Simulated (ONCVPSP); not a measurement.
# Ho, ONCV: a sweep of the fcfact

One potential is built and tested. Then the fcfact is changed, to learn what it costs or gains.

Program: ONCVPSP 4.0.1. Reference atom: LDA (Perdew-Wang 92), scalar-relativistic, spherical and spin-unpolarised. All values are calculated.

6 further runs of the same task are left out: 6 set aside as unsound or not needed.

## 1. The design

The settings as typed:

```json
{
  "element": "holmium (Ho, Z = 67)",
  "type": "optimised norm-conserving Vanderbilt (ONCV)",
  "frozen core": "[Kr] 4d10 4f10",
  "valence charge": "11",
  "reference configuration": "5s2 5p6 5d1 6s2",
  "partial waves": "5s+6s: rc 2.00 bohr, ncon 5, nbas 8, qcut 5.9 1/bohr, 2 projectors; 5p: rc 1.65 bohr, ncon 4, nbas 9, qcut 5.9 1/bohr, 1 projector; 5d: rc 2.90 bohr, ncon 4, nbas 9, qcut 5.8 1/bohr, 2 projectors, debl 2.9 Ha",
  "local potential": "polynomial inside 1.25 bohr (lpopt 5, dvloc0 6 Ha)",
  "core correction": "polynomial model core, fcfact 0.6"
}
```

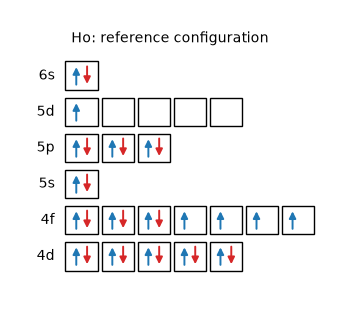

The outer shells as boxes. The arrows follow Hund's rule for the drawing; the calculation itself is spin-unpolarised.

An earlier all-electron run gives the scale for the radii.

All-electron outer shells of the reference configuration (LDA (PZ), scalar-relativistic, ld1.x):

```tsv
shell	level (eV)	outermost node (bohr)	outermost maximum (bohr)
5s	-54.54	0.61	1.13
5p	-29.24	0.66	1.28
4f	-9.55	–	0.52
6s	-4.49	1.52	3.18
5d	-2.37	0.74	1.91
6p	-1.39	1.83	4.46
```

## 2. Generation of the first potential

The input, Ho.dat:

```
# ATOM AND REFERENCE CONFIGURATION
# atsym  z   nc   nv     iexc    psfile
  Ho 67.00   10    4  -001012      upf
#
#   n    l    f
    1    0    2.00
    2    0    2.00
    2    1    6.00
    3    0    2.00
    3    1    6.00
    3    2   10.00
    4    0    2.00
    4    1    6.00
    4    2   10.00
    4    3   10.00
    5    0    2.00
    5    1    6.00
    5    2    1.00
    6    0    2.00
#
# PSEUDOPOTENTIAL AND OPTIMIZATION
# lmax
    2
#
#   l,   rc,      ep,       ncon, nbas, qcut
    0    2.00    0.00    5    8    5.90
    1    1.65    0.00    4    9    5.90
    2    2.90    0.00    4    9    5.80
#
# LOCAL POTENTIAL
# lloc, lpopt,  rc(5),   dvloc0
    4    5    1.25    6.00
#
# VANDERBILT-KLEINMAN-BYLANDER PROJECTORs
# l, nproj, debl
    0    2    1.10
    1    1    0.80
    2    2    2.90
#
# MODEL CORE CHARGE
# icmod, fcfact, rcfact
    1    0.60    0.00
#
# LOG DERIVATIVE ANALYSIS
# epsh1, epsh2, depsh
   -4.00    5.00    0.02
#
# OUTPUT GRID
# rlmax, drl
    6.00    0.01
#
# TEST CONFIGURATIONS
# ncnf
    4
# nvcnf
#   n    l    f
    4
    5    0    2.00
    5    1    6.00
    5    2    1.00
    6    0    1.00
#
    4
    5    0    2.00
    5    1    6.00
    5    2    1.00
    6    0    0.00
#
    4
    5    0    2.00
    5    1    6.00
    5    2    0.00
    6    0    0.00
#
    5
    5    0    2.00
    5    1    6.00
    5    2    1.00
    6    0    0.00
    6    1    2.00
#
```

The run is started by

```console
oncvpsp.x < Ho.dat > Ho.out
```

Output in Ho.out (without the consistency checks and plot data):

```text
ONCVPSP  (Optimized Norm-Conservinng Vanderbilt PSeudopotential)
scalar-relativistic version 4.0.1

#   n    l    f        energy (Ha)
    1    0    2.00    -2.0380070E+03
    2    0    2.00    -3.4114853E+02
    2    1    6.00    -3.0237205E+02
    3    0    2.00    -7.6403210E+01
    3    1    6.00    -6.4555355E+01
    3    2   10.00    -4.9492953E+01
    4    0    2.00    -1.5288802E+01
    4    1    6.00    -1.1382959E+01
    4    2   10.00    -6.1060704E+00
    4    3   10.00    -3.5115971E-01
    5    0    2.00    -2.0044667E+00
    5    1    6.00    -1.0748361E+00
    5    2    1.00    -8.6916526E-02
    6    0    2.00    -1.6469461E-01

Reference configufation results
  iterations    32
  all-electron total energy (Ha)   -1.26080994D+04

Begin loop to  construct optimized pseudo wave functions
and semi-local pseudopoentials for all angular momenta

Calculating optimized projector #   1

 for l=   0

    Fraction of norm inside rc  0.946146
    Optimizing pswf for qcut=   5.90 a_B^-1,  ecut=  17.43 Ha
    Residual kinetic energy error=  1.42D-04 Ha

    Energy error per electron        Cutoff
         Ha          eV             Ha
         0.01000     0.27211       11.47
         0.00100     0.02721       14.80
         0.00010     0.00272       20.68
         0.00001     0.00027       41.33

Calculating optimized projector #   2

 for l=   0

    Fraction of norm inside rc  0.057024
    Optimizing pswf for qcut=   5.90 a_B^-1,  ecut=  17.43 Ha
    Residual kinetic energy error=  5.11D-05 Ha

    Energy error per electron        Cutoff
         Ha          eV             Ha
         0.01000     0.27211        8.50
         0.00100     0.02721       13.17
         0.00010     0.00272       16.57
         0.00001     0.00027       27.76

Calculating optimized projector #   1

 for l=   1

    Fraction of norm inside rc  0.675221
    Optimizing pswf for qcut=   5.91 a_B^-1,  ecut=  17.48 Ha
    Residual kinetic energy error=  4.30D-04 Ha

    Energy error per electron        Cutoff
         Ha          eV             Ha
         0.01000     0.27211        7.13
         0.00100     0.02721       15.49
         0.00010     0.00272       59.33
         0.00001     0.00027      100.19

   Wellstate for l =  2  n =  8
     eigenvalue =   2.8131
     asymptotic potential =   3.3131
     half-point radius =  4.7961

Calculating optimized projector #   1

 for l=   2

    Fraction of norm inside rc  0.615014
    Optimizing pswf for qcut=   5.80 a_B^-1,  ecut=  16.84 Ha
    Residual kinetic energy error=  7.07D-09 Ha

    Energy error per electron        Cutoff
         Ha          eV             Ha
         0.01000     0.27211        6.47
         0.00100     0.02721        8.97
         0.00010     0.00272       11.06
         0.00001     0.00027       12.89

Calculating optimized projector #   2

 for l=   2

    Fraction of norm inside rc  0.215115
    Optimizing pswf for qcut=   5.80 a_B^-1,  ecut=  16.84 Ha
    Residual kinetic energy error=  7.35D-08 Ha

    Energy error per electron        Cutoff
         Ha          eV             Ha
         0.01000     0.27211        9.29
         0.00100     0.02721       11.57
         0.00010     0.00272       13.06
         0.00001     0.00027       14.10

Construct Vanderbilt / Kleinmman-Bylander projectors

B matrix Hermiticity error, ll=   0
   1   2    1.7136E-04

  Orthonormal projector coefficients  7.9082E+00  1.1190E+00

B matrix Hermiticity error, ll=   2
   1   2    1.1343E-04

  Orthonormal projector coefficients  3.1325E+00  8.3689E-01

Model core correction analysis
  based on d2Exc/dn_idn_j

d2excae - all-electron derivatives

   -2.387503D-02   -2.122052D-02   -7.829240D-03   -1.761211D-03
   -2.122050D-02   -2.149985D-02   -1.077251D-02   -2.836253D-03
   -7.829234D-03   -1.077244D-02   -1.081571D-02   -5.378546D-03
   -1.761193D-03   -2.836162D-03   -5.378666D-03   -4.165354D-03

d2excps - pseudofunction derivatives with no core correction

   -4.198978D-02   -3.309773D-02   -1.048357D-02   -3.137530D-03
   -3.309880D-02   -3.038944D-02   -1.335454D-02   -3.759311D-03
   -1.048390D-02   -1.335463D-02   -1.225300D-02   -5.879891D-03
   -3.137783D-03   -3.759260D-03   -5.880072D-03   -4.527902D-03

rms 2nd derivative error    6.731233E-03

Polynomial model core charge

d2excps - pseudofunction derivatives with core correction

   -2.318645D-02   -2.098011D-02   -7.948824D-03   -1.751880D-03
   -2.098005D-02   -2.154655D-02   -1.094371D-02   -2.839303D-03
   -7.948804D-03   -1.094363D-02   -1.095828D-02   -5.397924D-03
   -1.751858D-03   -2.839211D-03   -5.398047D-03   -4.165922D-03

rms 2nd derivative error    2.092269E-04

Pseudoatom total energy  -39.499487

Diagnostic tests using Vanderbilt-Kleinman-Bylander pseudopotentials
  1 or more projectors used as specified by nproj input data

   l    rcore       rmatch      e in        delta e   norm test  slope test

   0   2.0075895   2.0685442  -2.0044667   0.0000015   1.0001498   1.0001435
   0   2.0075895   2.0685442  -0.1646946   0.0000021   1.0000307   1.0000250

   1   1.6578282   1.7081635  -1.0748361  -0.0000085   0.9999969   1.0000136

   2   2.9090401   2.9973649  -0.0869165   0.0000002   1.0000161   1.0000199
   2   2.9090401   2.9973649   2.8130835   0.0000024   1.0001264   1.0001264

 Testing for bound ghosts
   n   l    E NL Schr. Eq   E Basis Diag.   E Cutoff

   1   0       -2.004465       -2.004450     65.61
   2   0       -0.164693       -0.126267     65.61

   2   1       -1.074845       -1.074608    110.07

   3   2       -0.086916       -0.085591     52.34

 Testing for highly-localized positive-energy ghosts
       l    <radius>/rc     E Basis Diag.   E Cutoff

       0        0.756518        6.103977     65.61  WARNING - GHOST(+)

Test configuration 0

   n   l     f        eae           eps        diff
   1   0  2.0000-2038.00704754
   2   0  2.0000 -341.14853075
   2   1  6.0000 -302.37205207
   3   0  2.0000  -76.40321040
   3   1  6.0000  -64.55535546
   3   2 10.0000  -49.49295312
   4   0  2.0000  -15.28880162
   4   1  6.0000  -11.38295880
   4   2 10.0000   -6.10607038
   4   3 10.0000   -0.35115971
   5   0  2.0000   -2.00446667   -2.00446521    1.46D-06
   5   1  6.0000   -1.07483609   -1.07484456   -8.47D-06
   5   2  1.0000   -0.08691653   -0.08691633    1.96D-07
   6   0  2.0000   -0.16469461   -0.16469255    2.06D-06

    Total energies and differences
      AE_ref= -1.26080994D+04  AE_tst= -1.26080994D+04  dif=  0.00D+00
      PS_ref= -3.94994871D+01  PS_tst= -3.94994871D+01  dif= -4.26D-14
      PSP excitation error=  4.26D-14

Test configuration 1

   n   l     f        eae           eps        diff
   1   0  2.0000-2038.25136923
   2   0  2.0000 -341.39163442
   2   1  6.0000 -302.61523305
   3   0  2.0000  -76.64590656
   3   1  6.0000  -64.79806027
   3   2 10.0000  -49.73564820
   4   0  2.0000  -15.53164837
   4   1  6.0000  -11.62584483
   4   2 10.0000   -6.34897252
   4   3 10.0000   -0.59394275
   5   0  2.0000   -2.24749680   -2.24945681   -1.96D-03
   5   1  6.0000   -1.31729747   -1.31865783   -1.36D-03
   5   2  1.0000   -0.31079796   -0.31127597   -4.78D-04
   6   0  1.0000   -0.36524976   -0.36551933   -2.70D-04

    Total energies and differences
      AE_ref= -1.26080994D+04  AE_tst= -1.26078367D+04  dif=  2.63D-01
      PS_ref= -3.94994871D+01  PS_tst= -3.92366061D+01  dif=  2.63D-01
      PSP excitation error= -1.68D-04

Test configuration 2

   n   l     f        eae           eps        diff
   1   0  2.0000-2038.53739701
   2   0  2.0000 -341.67580338
   2   1  6.0000 -302.89953231
   3   0  2.0000  -76.92908063
   3   1  6.0000  -65.08125254
   3   2 10.0000  -50.01887994
   4   0  2.0000  -15.81511796
   4   1  6.0000  -11.90941011
   4   2 10.0000   -6.63261664
   4   3 10.0000   -0.87728709
   5   0  2.0000   -2.53117133   -2.53731897   -6.15D-03
   5   1  6.0000   -1.59909823   -1.60354211   -4.44D-03
   5   2  1.0000   -0.56643366   -0.56844768   -2.01D-03

    Total energies and differences
      AE_ref= -1.26080994D+04  AE_tst= -1.26073636D+04  dif=  7.36D-01
      PS_ref= -3.94994871D+01  PS_tst= -3.87626596D+01  dif=  7.37D-01
      PSP excitation error= -1.00D-03

Test configuration 3

psatom: WARNING lschvkbb convergence error n,l,iter=   3   2   4
ea(ii),et,emin,emax -9.513630E-02 -1.046499E-01 -1.046499E-01 -1.046499E-01
run_config: WARNING for fully non-local PS atom, stg. 1
 WARNING no output for configuration 4

Test configuration 4

   n   l     f        eae           eps        diff
   1   0  2.0000-2038.10587982
   2   0  2.0000 -341.24638106
   2   1  6.0000 -302.46988651
   3   0  2.0000  -76.50074858
   3   1  6.0000  -64.65288850
   3   2 10.0000  -49.59049708
   4   0  2.0000  -15.38671292
   4   1  6.0000  -11.48093345
   4   2 10.0000   -6.20410065
   4   3 10.0000   -0.44909121
   5   0  2.0000   -2.10307750   -2.10244700    6.31D-04
   5   1  6.0000   -1.17212880   -1.17094454    1.18D-03
   5   2  1.0000   -0.16328908   -0.16181388    1.48D-03
   6   1  2.0000   -0.09234376   -0.09261762   -2.74D-04

    Total energies and differences
      AE_ref= -1.26080994D+04  AE_tst= -1.26078578D+04  dif=  2.42D-01
      PS_ref= -3.94994871D+01  PS_tst= -3.92599847D+01  dif=  2.40D-01
      PSP excitation error=  2.11D-03
```

It took 4.6 s on 1 thread, shared host.

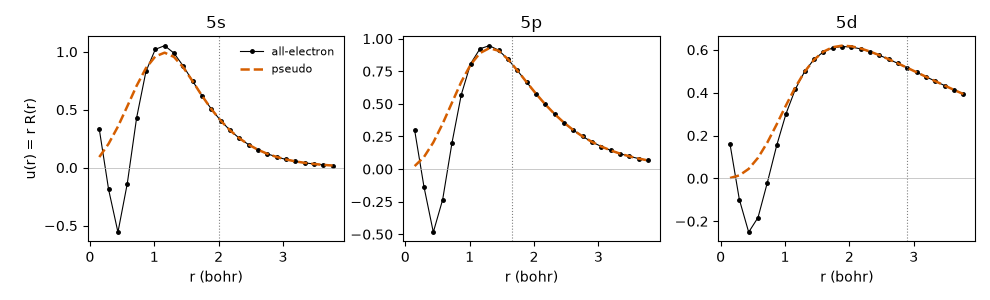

Bound waves of the atom and their pseudo partners (5s, 5p, 5d), with the matching radii dotted. The curves join 26 sampled radii, too few to resolve the innermost nodes.

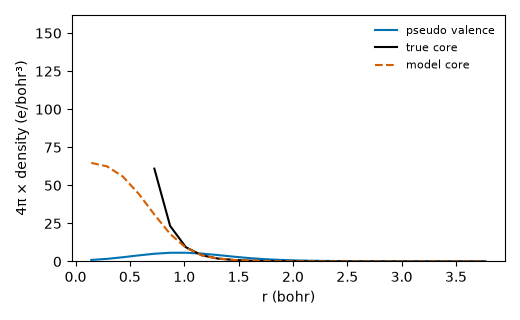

Valence density, true core and model core. The true core is left out near the nucleus, where the program caps it.

## 3. The configuration tests of the same run

1 test gave no usable energy difference (5s2 5p6 5d0 6s0).

Excitation and ionisation energies from 5s2 5p6 5d1 6s2, with the error of the potential.

```csv
valence configuration,charge,ΔE all-electron (eV),error AE − PS (meV)
5s2 5p6 5d1 6s1,+1,7.149,-4.6
5s2 5p6 5d1 6s0,+2,20.023,-27
5s2 5p6 5d1 6s0 6p2,0,6.575,+57
```

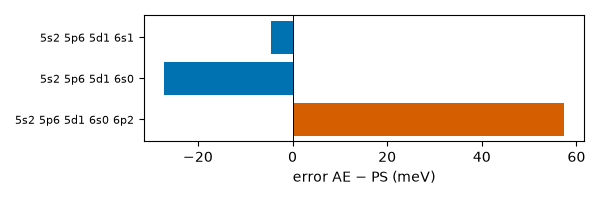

Error of the potential in each test configuration.

## 4. Does it scatter like the atom?

Taken from the files of the generation run. The phase is arctan(r·R′/R) of the radial function R, unwrapped, with energies in Ha. A pole is an energy at which the radial function vanishes at the test radius. The pseudo phase is shifted by a multiple of π to meet the all-electron one at the reference energy. Levels narrower than the energy grid can be missing from the poles. The last column is the largest difference on the grid between −0.5 and +0.5 Ha.

| channel | radius (bohr) | reference (Ha) | poles AE | poles PS | window around the reference with phases within 0.05 rad (Ha) | largest difference near zero (rad) |
| --- | --- | --- | --- | --- | --- | --- |
| s | 2.03 | -0.16 | -1.70, 4.66 | -1.70, 4.49 | the whole range | 0.000 |
| p | 1.68 | -1.07 | 0.54 | 0.45 | below 1.5 | 0.010 |
| d | 2.94 | -0.09 | 0.24, 2.85 | 0.25, 2.85 | below 4.5 | 0.000 |

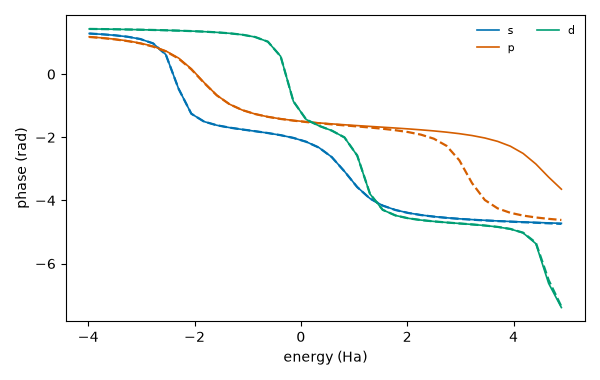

Phases by channel: all-electron solid, pseudo dashed.

## 5. Convergence and ghost test

From the same output: the cutoffs (Ha) at which the residual kinetic energy of the hardest occupied pseudo-wave falls to 1 and 0.1 mHa per electron are 15 Ha and 59 Ha.

The program's own ghost test: no bound ghost flagged; GHOST(+) flagged for s at 166.1 eV.

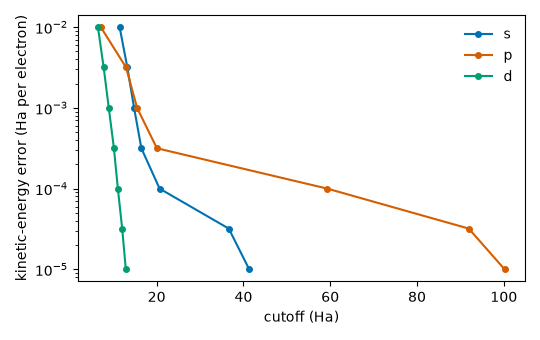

Convergence profile of the first projector's wave in each channel.

(Part 1 of 2 ends here.)
